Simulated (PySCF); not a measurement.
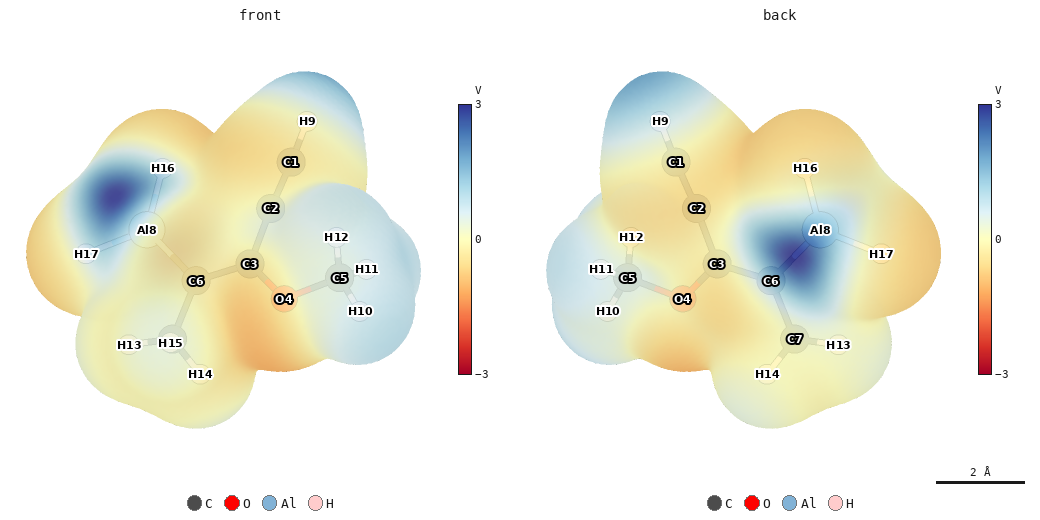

C₆H₉AlO (SMILES C#C/C(OC)=[C](/C)[AlH2]). The molecular electrostatic potential painted on the density surface at 0.002 e/bohr³, seen from the front and from behind; the colour scale runs from red (negative) to blue (positive).

Geometry: GFN2-xTB.

Theory: PBE0/pcSseg-1, SCF density, gas phase, non-relativistic in PySCF.

```xyz
17

C    -0.8217    2.5575    0.1515
C    -0.3841    1.4387    0.0709
C     0.2185    0.1563   -0.0374
O     1.5635    0.0527   -0.2658
C     2.2958    1.2460   -0.3852
C    -0.5690   -0.9381    0.0896
C     0.0305   -2.3177   -0.0192
Al   -2.5090   -0.7751    0.4241
H    -1.2518    3.5118    0.2300
H     3.3284    0.9486   -0.5632
H     1.9397    1.8531   -1.2240
H     2.2394    1.8444    0.5301
H    -0.7558   -3.0667    0.1126
H     0.4986   -2.4636   -0.9928
H     0.7952   -2.4701    0.7423
H    -3.3204    0.5360    0.5740
H    -3.3046   -2.1018    0.5526
```

Describe the electrostatic potential map.

The most negative region (about −1.1 V) lies over O4, the most positive (about +2.8 V) over Al8. O4 is a likely acceptor of a hydrogen bond.

What dipole moment does the calculation give?

Its dipole moment is 2.38 D.

The PBE0/pcSseg-1 NMR shielding run behind this (17 atoms in its input) took 46 s of wall time on one thread of Intel Xeon Platinum 8488C, with a peak memory of 0.89 GiB. The host was shared with other jobs, which can slow a run.
